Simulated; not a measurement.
# ReRu3: a trial structure relaxed

Aim: relax ReRu3 from this start, Cu3Au (L1_2) type (Pm-3m, No. 221), and see where it ends.

Program: an electronic-structure code. Level of theory: DFT PBE, scalar-relativistic, plane waves, PAW. These are calculated values, not measurements.

## (1) The starting structure

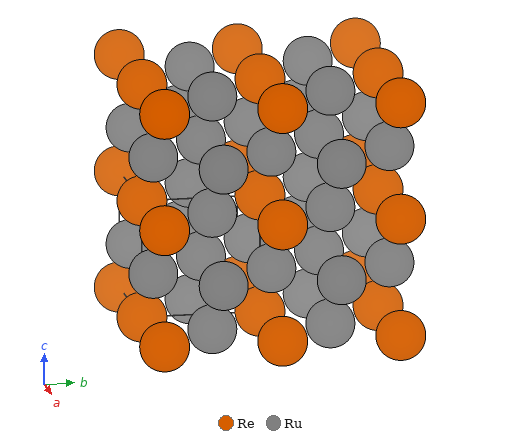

Start, viewed slightly off an axis; rhenium orange, ruthenium grey. 2×2×2 cells are drawn. Atoms on the faces are drawn again on the opposite ones.

As a file:

```
CELL_PARAMETERS angstrom
3.79736 0.00000 0.00000
0.00000 3.79736 0.00000
0.00000 0.00000 3.79736
ATOMIC_POSITIONS crystal
Re 0.00000 0.00000 0.00000
Ru 0.00000 0.50000 0.50000
Ru 0.50000 0.00000 0.50000
Ru 0.50000 0.50000 0.00000
```

## (2) A first look at the start

The input, input.yaml:

```yaml
crystal:
  lattice:
    - [3.7973630695, 0.0, 0.0]
    - [0.0, 3.7973630695, 0.0]
    - [0.0, 0.0, 3.7973630695]
  atoms:
    - { symbol: Re, position: [0.0, 0.0, 0.0] }
    - { symbol: Ru, position: [0.0, 0.5, 0.5] }
    - { symbol: Ru, position: [0.5, 0.0, 0.5] }
    - { symbol: Ru, position: [0.5, 0.5, 0.0] }
basis:
  ecutwfc: 420
kpoints:
  mp_grid: { grid: [6, 6, 6] }
hamiltonian:
  xc: pbe
scf:
  occupations: { method: gaussian, width: 0.1 }
  lower_state_search: "off"
output:
  forces: true
  stress: true
  eigenvalues: true
```

Run with:

```
$ dft run input.yaml --threads 1 --pin off --max-ram 2560MiB --backend cpu --events-out ev --progress --plain --runs-dir out
```

The program printed (excerpt; [...] marks lines left out):

```text
[...]
SCF converged after 6 iterations
Free energy (F): -28503.930313 eV
[...]
E sigma→0 (E₀):  -28503.923484 eV
Entropy (-TS):   -0.013658 eV (-3.414 meV/atom)
Fermi energy:    23.992407 eV
[...]
--- Forces (eV/Å), atoms counted from 1 ---
  atom   1  Re     0.00000000     0.00000000     0.00000000
  atom   2  Ru     0.00000000    -0.00000000    -0.00000000
  atom   3  Ru     0.00000000    -0.00000000     0.00000000
  atom   4  Ru     0.00000000     0.00000000     0.00000000
[...]
--- Stress (GPa, compression-positive) ---
       10.015271      -0.000000       0.000000
        0.000000      10.015271       0.000000
        0.000000      -0.000000      10.015271
  P = ⅓ Tr σ = 10.0153 GPa (100.153 kbar)
--- Band table (eV; the first three rows and the last of 20) ---
[...]
```

It took 2 s on 1 thread of Arm Neoverse V2, shared host; peak memory 0.32 GiB.

Read-out: pressure 10.0 GPa, largest force 0.00 eV/Å, gap on this mesh none (metal). Stress or forces are large, so a loose relaxation on a coarse mesh comes first.

## (3) Coarse relaxation

input.yaml: that of step 2 with these lines changed.

```diff
@@ -13,3 +13,3 @@
 kpoints:
-  mp_grid: { grid: [6, 6, 6] }
+  mp_grid: { grid: [4, 4, 4] }
 hamiltonian:
@@ -23 +23,6 @@
   eigenvalues: true
+relax:
+  adjacent_minimum: "off"
+  f_tol: 0.04
+  max_steps: 70
+  cell: { stress_tol: 0.4 }
```

Run with:

```
$ dft run input.yaml --threads 1 --pin off --max-ram 2560MiB --backend cpu --events-out ev --progress --plain --runs-dir out
```

The program printed:

```text
Warning: RAYON_NUM_THREADS=1 ignored (pool sized by the plan → 1); use --threads N
Engine: dft, aarch64-unknown-linux-gnu
Pseudopotentials: kind: paw
Pseudopotential: Re, paw, valence charge 15, recommended cutoff 420 eV (normal), Re.paw
Pseudopotential: Ru, paw, valence charge 16, recommended cutoff 420 eV (normal), Ru.paw
Functional definition: PBE
  parameter kappa = 0.804
  parameter beta = 0.06672455060314922
  exchange = pbe_x(kappa = kappa, mu = beta*pi^2/3)
  correlation = pbe_c(beta = beta)
Crystal: 4 atoms, lattice volume = 54.758 Å³
Basis set: ecut = 420 eV, 1045 PW (Γ), exchange–correlation on 54×54×54 points (8 copies of the dense FFT grid, shifted against one another)
Bands: 38, of which v1, the nominal top of the filled ones, is band 32 counted from 1 (31 counted from 0)
Symmetry: 48 space group operations
Space group: Pm-3m (ITA 221), of the structure as read, at distance tolerance 3.8e-5 Å
k-points: 10 of 64
Non-local potential: Re, projectors of the file, l = 0: 3, l = 1: 2, l = 2: 2, l = 3: 1
Non-local potential: Ru, projectors of the file, l = 0: 3, l = 1: 2, l = 2: 2, l = 3: 1
PAW form: soft (Blöchl's): semilocal exchange-correlation on the pseudo side does not see the compensation charge
PAW one-centre angular grid: Re, 590 points (default); XC on 64 Gauss nodes
PAW one-centre angular grid: Ru, 590 points (default); XC on 64 Gauss nodes
Initial density: superposition of atomic densities (neutral atoms: chi_scale 0, normalization atom), corrected by the library's trained network
Initial wavefunctions: pseudopotential atomic-orbital guess
Functional: x = pbe(κ = 0.804, μ = 0.2195149727645171), c = pbe(β = 0.06672455060314922)
SCF iter   1: F=—  HF=-28504.142365 eV  |F-HF|=—  |Δ(HF+E_count)|=         —  Δρ=1.63e-2  dr2=9.86e-2  ethr=1.77e-3  ⟨swp⟩=4.9  Hψ=1208  notcnv=0
preconditioner: auto → Resta (q_TF=auto, 2.793 Å⁻¹)  ε∞=31.2  [insulator: Δε(μ)=0.197 eV  Ē_g=5.088 eV  σ=0.100 eV  W_gap=0.79  n_scr=18 (ndim 8)  ℏωp=27.9 eV  f_vac=0.000  D(μ)=0.97/eV (n_scr^D=6)  ε∞_Penn≈31.2]
SCF iter   2: F=—  HF=-28504.136941 eV  |F-HF|=—  |Δ(HF+E_count)|=   5.42e-3  Δρ=8.64e-3  dr2=2.68e-2  ethr=1.56e-4  ⟨swp⟩=1.0  Hψ=460  notcnv=0
SCF iter   3: F=—  HF=-28504.134218 eV  |F-HF|=—  |Δ(HF+E_count)|=   2.72e-3  Δρ=7.52e-4  dr2=2.56e-4  ethr=4.26e-5  ⟨swp⟩=1.6  Hψ=392  notcnv=0
SCF iter   4: F=—  HF=-28504.134168 eV  |F-HF|=—  |Δ(HF+E_count)|=   5.01e-5  Δρ=1.98e-4  dr2=1.99e-5  ethr=4.06e-7  ⟨swp⟩=2.0  Hψ=644  notcnv=0
SCF iter   5: F=—  HF=-28504.134147 eV  |F-HF|=—  |Δ(HF+E_count)|=   2.11e-5  Δρ=5.40e-5  dr2=1.26e-6  ethr=3.16e-8  ⟨swp⟩=2.0  Hψ=520  notcnv=0
SCF iter   6: F=-28504.134146 eV  HF=-28504.134146 eV  |F-HF|=8.03e-9  |Δ(HF+E_count)|=   2.07e-7  Δρ=1.09e-5  dr2=4.32e-8  ethr=1.59e-10  ⟨swp⟩=7.2  Hψ=1619  notcnv=0
SCF 1 converged in 6 iterations: F = -28504.134146 eV  dr2 = 4.32e-8
relax step   1: F+E_penalty+E_count = -28504.13414648 eV  Δ(F+E_penalty+E_count) = +0.000e0 eV  max|allowed force component| = 4.201e-29 eV/Å  Δτ_max = 0.0000 Å  P = +8.693 GPa  Ω = 54.758 Å³  (6 SCF iters, dr2 threshold 1.00e-7 eV, accepted)
Crystal: 4 atoms, lattice volume = 58.054 Å³
Basis set: ecut = 420 eV, 1141 PW (Γ), exchange–correlation on 54×54×54 points (8 copies of the dense FFT grid, shifted against one another)
Initial density: handed on by an earlier stage of this run
Initial wavefunctions: those handed on with the density
iter 1 solved again at ethr=2.40e-4 eV; its pass at ethr=3.10e-3 eV (dr2=1.51e-1 eV) is discarded
SCF iter   1: F=—  HF=-28504.122239 eV  |F-HF|=—  |Δ(HF+E_count)|=         —  Δρ=1.10e-2  dr2=1.51e-1  ethr=2.40e-4  ⟨swp⟩=1.1  Hψ=1582  notcnv=0
preconditioner: auto → Resta (q_TF=auto, 2.766 Å⁻¹)  ε∞=34.3  [insulator: Δε(μ)=0.134 eV  Ē_g=4.699 eV  σ=0.100 eV  W_gap=0.65  n_scr=18 (ndim 8)  ℏωp=27.1 eV  f_vac=0.000  D(μ)=1.24/eV (n_scr^D=6)  ε∞_Penn≈34.3]
SCF iter   2: F=—  HF=-28504.110954 eV  |F-HF|=—  |Δ(HF+E_count)|=   1.13e-2  Δρ=5.51e-3  dr2=3.89e-2  ethr=2.40e-4  ⟨swp⟩=1.1  Hψ=382  notcnv=0
SCF iter   3: F=—  HF=-28504.107293 eV  |F-HF|=—  |Δ(HF+E_count)|=   3.66e-3  Δρ=7.63e-4  dr2=3.26e-4  ethr=6.17e-5  ⟨swp⟩=1.3  Hψ=394  notcnv=0
SCF iter   4: F=—  HF=-28504.107257 eV  |F-HF|=—  |Δ(HF+E_count)|=   3.58e-5  Δρ=1.58e-4  dr2=1.01e-5  ethr=5.18e-7  ⟨swp⟩=2.1  Hψ=629  notcnv=0
SCF iter   5: F=—  HF=-28504.107256 eV  |F-HF|=—  |Δ(HF+E_count)|=   1.23e-6  Δρ=4.56e-5  dr2=1.44e-6  ethr=1.60e-8  ⟨swp⟩=2.1  Hψ=536  notcnv=0
SCF iter   6: F=-28504.107256 eV  HF=-28504.107256 eV  |F-HF|=1.60e-8  |Δ(HF+E_count)|=   1.02e-7  Δρ=8.13e-6  dr2=3.75e-8  ethr=6.35e-10  ⟨swp⟩=4.3  Hψ=1218  notcnv=0
SCF 2 converged in 6 iterations: F = -28504.107256 eV  dr2 = 3.75e-8
relax step   2: F+E_penalty+E_count = -28504.10725594 eV  Δ(F+E_penalty+E_count) = +2.689e-2 eV  max|allowed force component| = 9.006e-30 eV/Å  Δτ_max = 0.0000 Å  P = -10.056 GPa  Ω = 58.054 Å³  energy of the carried Pulay correction = -2.035e-3 eV  (6 SCF iters, dr2 threshold 4.00e-7 eV, rejected (line search))
Crystal: 4 atoms, lattice volume = 56.238 Å³
iter 1 solved again at ethr=6.53e-5 eV; its pass at ethr=3.10e-3 eV (dr2=4.11e-2 eV) is discarded
SCF iter   1: F=—  HF=-28504.173917 eV  |F-HF|=—  |Δ(HF+E_count)|=         —  Δρ=5.74e-3  dr2=3.86e-2  ethr=6.53e-5  ⟨swp⟩=1.1  Hψ=1564  notcnv=0
preconditioner: auto → Resta (q_TF=auto, 2.780 Å⁻¹)  ε∞=32.6  [insulator: Δε(μ)=0.167 eV  Ē_g=4.904 eV  σ=0.100 eV  W_gap=0.76  n_scr=18 (ndim 8)  ℏωp=27.6 eV  f_vac=0.000  D(μ)=1.23/eV (n_scr^D=6)  ε∞_Penn≈32.6]
SCF iter   2: F=—  HF=-28504.170925 eV  |F-HF|=—  |Δ(HF+E_count)|=   2.99e-3  Δρ=2.90e-3  dr2=1.01e-2  ethr=6.13e-5  ⟨swp⟩=1.0  Hψ=380  notcnv=0
SCF iter   3: F=—  HF=-28504.169948 eV  |F-HF|=—  |Δ(HF+E_count)|=   9.76e-4  Δρ=3.88e-4  dr2=7.78e-5  ethr=1.60e-5  ⟨swp⟩=1.3  Hψ=402  notcnv=0
SCF iter   4: F=—  HF=-28504.169933 eV  |F-HF|=—  |Δ(HF+E_count)|=   1.51e-5  Δρ=6.59e-5  dr2=1.49e-6  ethr=1.24e-7  ⟨swp⟩=2.0  Hψ=633  notcnv=0
SCF iter   5: F=—  HF=-28504.169935 eV  |F-HF|=—  |Δ(HF+E_count)|=   1.85e-6  Δρ=2.02e-5  dr2=4.18e-7  ethr=2.36e-9  ⟨swp⟩=2.1  Hψ=537  notcnv=0
SCF iter   6: F=—  HF=-28504.169935 eV  |F-HF|=—  |Δ(HF+E_count)|=   4.11e-8  Δρ=4.93e-6  dr2=2.70e-8  ethr=6.64e-10  ⟨swp⟩=1.1  Hψ=381  notcnv=0
SCF iter   7: F=-28504.169935 eV  HF=-28504.169935 eV  |F-HF|=1.56e-9  |Δ(HF+E_count)|=   3.66e-9  Δρ=1.29e-6  dr2=2.03e-9  ethr=4.06e-12  ⟨swp⟩=4.0  Hψ=1191  notcnv=0
the search or the solves at the SCF's close seem to have found levels that the self-consistency loop had missed (the run counts 4). By its estimate they hold under 1e-12 electrons; where the run keeps them, the occupations were computed again with them
SCF 3 converged in 7 iterations: F = -28504.169935 eV  dr2 = 2.03e-9
relax step   3: F+E_penalty+E_count = -28504.16993502 eV  Δ(F+E_penalty+E_count) = -3.579e-2 eV  max|allowed force component| = 1.272e-29 eV/Å  Δτ_max = 0.0000 Å  P = -0.513 GPa  Ω = 56.238 Å³  energy of the carried Pulay correction = -9.291e-4 eV  (7 SCF iters, accepted)
Crystal: 4 atoms, lattice volume = 56.154 Å³
iter 1 solved again at ethr=1.42e-7 eV; its pass at ethr=3.10e-3 eV (dr2=8.93e-5 eV) is discarded
SCF iter   1: F=—  HF=-28504.170154 eV  |F-HF|=—  |Δ(HF+E_count)|=         —  Δρ=2.72e-4  dr2=8.78e-5  ethr=1.42e-7  ⟨swp⟩=2.3  Hψ=1431  notcnv=0
preconditioner: auto → Resta (q_TF=auto, 2.781 Å⁻¹)  ε∞=32.5  [insulator: Δε(μ)=0.175 eV  Ē_g=4.914 eV  σ=0.100 eV  W_gap=0.77  n_scr=18 (ndim 8)  ℏωp=27.6 eV  f_vac=0.000  D(μ)=1.12/eV (n_scr^D=6)  ε∞_Penn≈32.5]
SCF iter   2: F=—  HF=-28504.170132 eV  |F-HF|=—  |Δ(HF+E_count)|=   2.27e-5  Δρ=1.36e-4  dr2=2.23e-5  ethr=1.39e-7  ⟨swp⟩=1.1  Hψ=382  notcnv=0
iter 3 did not close the SCF: its close was put off for the readings that it lacked (scf_convergence_deferred on its scf_iter line)
SCF iter   3: F=-28504.170129 eV  HF=-28504.170130 eV  |F-HF|=1.18e-7  |Δ(HF+E_count)|=   2.21e-6  Δρ=1.80e-5  dr2=1.83e-7  ethr=3.55e-8  ⟨swp⟩=1.4  Hψ=400  notcnv=0
iter 4 did not close the SCF: its close was put off for the readings that it lacked (scf_convergence_deferred on its scf_iter line)
SCF iter   4: F=-28504.170129 eV  HF=-28504.170129 eV  |F-HF|=1.34e-9  |Δ(HF+E_count)|=   1.83e-8  Δρ=2.66e-6  dr2=3.35e-9  ethr=2.91e-10  ⟨swp⟩=2.2  Hψ=514  notcnv=0
iter 5 did not close the SCF: its close was put off for the readings that it lacked (scf_convergence_deferred on its scf_iter line)
SCF iter   5: F=-28504.170129 eV  HF=-28504.170129 eV  |F-HF|=1.06e-10  |Δ(HF+E_count)|=  7.42e-10  Δρ=4.64e-7  dr2=1.66e-10  ethr=5.32e-12  ⟨swp⟩=2.0  Hψ=654  notcnv=0
SCF iter   6: F=-28504.170129 eV  HF=-28504.170129 eV  |F-HF|=2.18e-11  |Δ(HF+E_count)|=  1.46e-11  Δρ=1.14e-7  dr2=7.52e-12  ethr=1.00e-12  ⟨swp⟩=1.0  Hψ=801  notcnv=0
SCF 4 converged in 6 iterations: F = -28504.170129 eV  dr2 = 7.52e-12
relax step   4: F+E_penalty+E_count = -28504.17012949 eV  Δ(F+E_penalty+E_count) = -1.945e-4 eV  max|allowed force component| = 1.223e-29 eV/Å  Δτ_max = 0.0000 Å  P = -0.024 GPa  Ω = 56.154 Å³  energy of the carried Pulay correction = -8.766e-4 eV  (6 SCF iters, dr2 threshold 4.00e-7 eV, accepted)
Initial wavefunctions: pseudopotential atomic-orbital guess (no wavefunctions were taken with the density)
iter 1 solved again at ethr=8.41e-8 eV; its pass at ethr=3.10e-3 eV (dr2=5.30e-5 eV) is discarded
SCF iter   1: F=—  HF=-28504.170989 eV  |F-HF|=—  |Δ(HF+E_count)|=         —  Δρ=8.87e-5  dr2=6.24e-7  ethr=8.41e-8  ⟨swp⟩=3.0  Hψ=2329  notcnv=0
SCF iter   2: F=—  HF=-28504.170980 eV  |F-HF|=—  |Δ(HF+E_count)|=   9.77e-6  Δρ=4.61e-5  dr2=1.57e-7  ethr=9.90e-10  ⟨swp⟩=2.4  Hψ=680  notcnv=0
iter 3 did not close the SCF: its close was put off for the readings that it lacked (scf_convergence_deferred on its scf_iter line)
SCF iter   3: F=-28504.170980 eV  HF=-28504.170980 eV  |F-HF|=5.31e-10  |Δ(HF+E_count)|=   2.33e-7  Δρ=2.74e-6  dr2=8.87e-10  ethr=2.50e-10  ⟨swp⟩=2.4  Hψ=659  notcnv=0
iter 4 did not close the SCF: its close was put off for the readings that it lacked (scf_convergence_deferred on its scf_iter line)
SCF iter   4: F=-28504.170980 eV  HF=-28504.170980 eV  |F-HF|=1.46e-11  |Δ(HF+E_count)|=  8.00e-10  Δρ=4.24e-7  dr2=4.84e-11  ethr=1.41e-12  ⟨swp⟩=2.2  Hψ=544  notcnv=0
iter 5 did not close the SCF: its close was put off for the readings that it lacked (scf_convergence_deferred on its scf_iter line)
SCF iter   5: F=-28504.170980 eV  HF=-28504.170980 eV  |F-HF|=0.00e0  |Δ(HF+E_count)|=  7.28e-12  Δρ=5.98e-8  dr2=2.08e-12  ethr=1.00e-12  ⟨swp⟩=1.0  Hψ=380  notcnv=0
iter 6 did not close the SCF: its close was put off for the readings that it lacked (scf_convergence_deferred on its scf_iter line)
SCF iter   6: F=-28504.170980 eV  HF=-28504.170980 eV  |F-HF|=7.28e-12  |Δ(HF+E_count)|=  7.28e-12  Δρ=1.16e-8  dr2=5.31e-14  ethr=1.00e-12  ⟨swp⟩=1.0  Hψ=380  notcnv=0
SCF iter   7: F=-28504.170980 eV  HF=-28504.170980 eV  |F-HF|=3.64e-12  |Δ(HF+E_count)|=  1.09e-11  Δρ=2.95e-9  dr2=3.73e-15  ethr=1.00e-12  ⟨swp⟩=1.8  Hψ=811  notcnv=0
SCF 5 converged in 7 iterations: F = -28504.170980 eV  dr2 = 3.73e-15
relax step   5: F+E_penalty+E_count = -28504.17097973 eV  Δ(F+E_penalty+E_count) = -8.502e-4 eV  max|allowed force component| = 1.558e-29 eV/Å  Δτ_max = 0.0000 Å  P = -0.038 GPa  Ω = 56.154 Å³  stress off target by 3.84e-2 GPa  SCF on the basis re-selected at this cell (its energy is not comparable with the rows above)  (7 SCF iters)
basis re-selected at this cell: Δ(F+E_penalty+E_count) = -8.502e-4 eV, ΔP = -0.015 GPa vs the last step (what re-selecting the basis moved, of the pressure what is left beyond the Pulay correction that the steps carried, after the strain that the cell walked since its last selection, with what the two solves' SCF thresholds leave and, on support functions, any second-order correction that the steps lacked; it is no measure of the basis error at this ecutwfc). This SCF's stress stands 3.84e-2 GPa from its target on what of the cell is left free (relax.cell.stress_tol is 4.00e-1 GPa) and its largest allowed force component is 1.56e-29 eV/Å (relax.f_tol is 4.00e-2 eV/Å): within both
SCF converged after 7 iterations
Free energy (F): -28504.170980 eV
Harris-Foulkes:  -28504.170980 eV  (|F-HF|=3.64e-12)
Internal energy: -28504.165375 eV  (E = F + TS)
E sigma→0 (E₀):  -28504.168178 eV
Entropy (-TS):   -0.005604 eV (-1.401 meV/atom)
Fermi energy:    23.251570 eV
--- Per-component energies (eV) ---
  E_band       = -248.435496
  E_kinetic    = 2082.160665
  E_local      = -4603.562516  (includes V_loc(G=0)·N_el)
  E_nonlocal   = 1078.014453
  E_hartree    = 1512.377305
  E_xc         = -975.345052
  E_vxc        = -1021.453978  (∫ρ·V_xc dr)
  E_paw        = -19041.142685  (= ΣΔE_a)
  E_vpaw       = -808.348092  (= ΣTr[D̂ρ^β])
  E_aug_tail   = -0.000636  (compensation charges beyond the density's cutoff)
  E_ewald      = -8556.666909
  E_smearing   = -0.005604  (= −TS)
  E_closure    = 0.000000  (closes the sum)
  Σ components = -28504.170980   (vs F -28504.170980, Δ=0.00e0)
--- Forces (eV/Å), atoms counted from 1 ---
  atom   1  Re    -0.00000000     0.00000000    -0.00000000
  atom   2  Ru    -0.00000000    -0.00000000    -0.00000000
  atom   3  Ru    -0.00000000    -0.00000000     0.00000000
  atom   4  Ru     0.00000000     0.00000000     0.00000000
  max |Σ_I F_I| component: 9.20e-30 eV/Å
--- Stress (GPa, compression-positive) ---
       -0.038351       0.000000      -0.000000
        0.000000      -0.038351       0.000000
       -0.000000       0.000000      -0.038351
  P = ⅓ Tr σ = -0.0384 GPa (-0.384 kbar)
--- Band table (eV; the first three rows and the last of 10) ---
  k-point 0: bands = ["-56.9751", "-49.5269", "-49.3699", "-49.3699", "-19.8785", "-19.8785", "-19.8785", "-19.3952", "-19.3952", "-19.3952", "-19.1867", "-19.1867", "-19.1867", "-18.6504", "-18.6504", "-18.6504", "14.7738", "16.8312", "16.8312", "17.1371", "17.4911", "17.4911", "17.4911", "20.9145", "20.9145", "20.9145", "23.4018", "23.4018", "24.8956", "25.5013", "25.5013", "25.5013", "25.8204", "25.8204", "26.6958", "26.6958", "26.6958", "26.7050"]
  k-point 1: bands = ["-56.9747", "-49.5074", "-49.3901", "-49.3697", "-19.7996", "-19.7996", "-19.7559", "-19.4301", "-19.4301", "-19.4020", "-19.2395", "-19.1988", "-19.1988", "-18.7502", "-18.6908", "-18.6908", "15.6293", "17.3559", "17.4562", "17.7175", "17.8855", "18.1344", "18.1344", "20.2656", "21.4004", "21.4004", "22.6930", "22.8032", "22.8032", "23.6025", "24.0412", "24.2357", "24.7777", "24.9174", "24.9174", "25.3008", "25.5037", "26.6900"]
  k-point 2: bands = ["-56.9744", "-49.4757", "-49.4223", "-49.3695", "-19.6491", "-19.6491", "-19.5548", "-19.5548", "-19.5194", "-19.4087", "-19.4046", "-19.1873", "-19.1873", "-18.8515", "-18.7363", "-18.7363", "17.0466", "17.8303", "18.3327", "18.5765", "18.8954", "19.0178", "19.9254", "19.9254", "20.0231", "20.0231", "21.8198", "21.9896", "22.5890", "22.5890", "22.7421", "23.1833", "23.1833", "23.3586", "24.0060", "24.7898", "25.5061", "26.6787"]
  k-point 9: bands = ["-56.9736", "-49.4218", "-49.4218", "-49.4218", "-19.9444", "-19.9381", "-19.9381", "-19.9381", "-19.1745", "-19.1745", "-19.1745", "-19.1111", "-19.1111", "-18.6419", "-18.6419", "-18.6419", "16.7272", "17.2761", "17.2761", "17.2761", "20.6719", "20.6719", "20.6719", "20.8298", "20.8298", "20.8298", "20.8503", "20.8503", "24.0193", "24.0193", "24.0193", "24.2911", "24.9797", "24.9797", "24.9797", "25.8495", "25.8495", "25.8495"]
--- Relaxed structure (4 steps of the walk, 3 accepted, 1 SCFs on fresh bases) ---
  F+E_penalty+E_count = -28504.17097973 eV   max|allowed force component| = 1.558e-29 eV/Å   (the final SCF, on the basis selected at the relaxed cell)
  cell:  # Å, volume = 56.1536 Å³
    - [3.8293579791363257, -1.9844940525238278e-34, 5.135813185032629e-34]
    - [-1.3425174043947493e-34, 3.8293579791363257, -6.419766481290786e-35]
    - [5.135813185032629e-34, -6.419766481290786e-35, 3.8293579791363257]
  atoms:
    - { symbol: Re, position: [-3.219304868033949e-47, -1.1802115794191625e-47, 4.804932638856641e-49] }
    - { symbol: Ru, position: [2.8758948280592025e-48, 0.5, 0.5] }
    - { symbol: Ru, position: [0.5, 4.061265976985091e-48, 0.5] }
    - { symbol: Ru, position: [0.5, 0.5, -1.0691058840368783e-50] }
```

Wall time 6.6 s (1 thread of Arm Neoverse V2, shared host); peak memory 0.31 GiB.

Relaxation path:

```csv
step,E - E(step 1) (eV/cell),largest force component (eV/Å),pressure (GPa),volume (Å³)
1,0.0000,0.0000,8.69,54.76
2,0.0269,0.0000,-10.06,58.05
3,-0.0358,0.0000,-0.51,56.24
4,-0.0360,0.0000,-0.02,56.15
5,-0.0368,0.0000,-0.04,56.15
```

Step 1 is the start. Step 5 repeats the geometry before it on a plane-wave basis chosen anew for that cell, so its energy need not be comparable with the rows above. Step 2 was tried and not accepted.

|  | before | after | change |
| --- | --- | --- | --- |
| a (Å) | 3.797 | 3.829 | +0.8 % |
| b (Å) | 3.797 | 3.829 | +0.8 % |
| c (Å) | 3.797 | 3.829 | +0.8 % |
| volume (Å³/atom) | 13.69 | 14.04 | +2.5 % |
| shortest distance (Å) | 2.685 | 2.708 | +0.8 % |
| space group (0.01 Å) | Pm-3m | Pm-3m | same |

Forces and stress were held to the start's 48 operations: a distortion of lower symmetry was not tested.

(Continued in part 2 of 2.)
